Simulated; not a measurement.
# Layer-resolved density of states of 1T-PtS₂ bilayer

The density of states of 1T-PtS₂ bilayer, projected onto the atoms of each layer (PBE-D3(BJ), 18 × 18 k-points in the plane). Symbols along the top name the layers, the dashed line is the valence edge. The brightest or darkest 1 % of values share one colour.

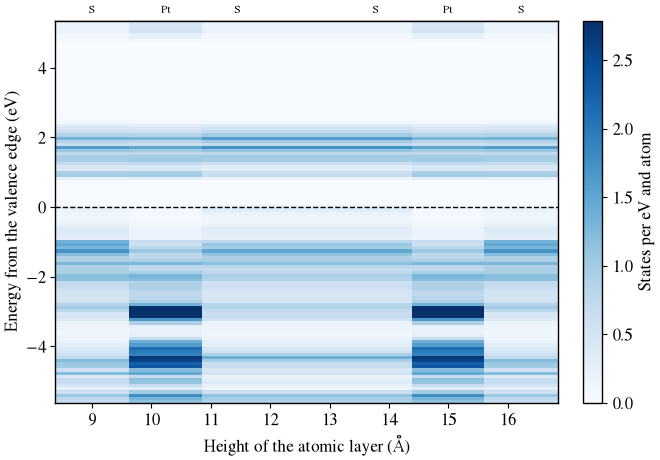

On this mesh of k-points the gap is 0.77 eV, and no layer has states in it. In the top 1 eV of the valence band the S layers at 9.0 and 16.2 Å have the most states per atom (0.31 per eV), in the lowest 1 eV of the conduction band several layers, among them the S one at 9.0 Å, (0.83). Spin–orbit coupling is left out.

Unless a measurement is named, the values are calculated.

Cost of the run (SCF, bands and DOS, PBE-D3(BJ), PtS2, 6 atoms, k-mesh 18×18×1, cutoff 420 eV): 59 s of wall time on 2 threads of Arm Neoverse N1, shared host.
